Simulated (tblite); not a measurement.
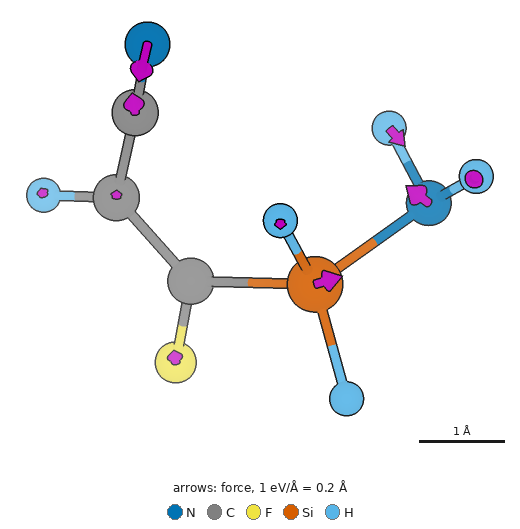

Starting geometry of C3H5FN2Si with the computed forces as purple arrows. The picture is a ball-and-stick view, seen at a tilt.

Computed with tblite 0.8.0, GFN2-xTB geometry optimisation, gas phase. 

> Is this structure relaxed? If not, where do the atoms go?

It isn't relaxed: the largest force vector, on an N atom, is 3.52 eV/Å. The final displacements have little in common with the starting forces (cosine between the two patterns 0.22). Over 120 geometry steps the energy falls by 0.734 eV. The largest move after the best rigid fit is that of an H atom, 1.34 Å. By element the largest moves are H 1.34 Å, N 1.20 Å, F 0.86 Å, C 0.68 Å, Si 0.22 Å. Among the contacts that change: N–Si 1.799 → 1.712 Å, H–N 1.061 → 1.009 Å, C–C 1.449 → 1.400 Å, C–Si 1.862 → 1.907 Å. Among the angles between lasting bonds that change: Si–N–H 104.0° → 120.4°, Si–N–H 104.6° → 118.7°, N–Si–H 104.9° → 118.6°. Among other motions, groups turn about C–Si by about 65°. The run took 1.1 s on 1 thread of Arm Neoverse N1, with other jobs on the host.
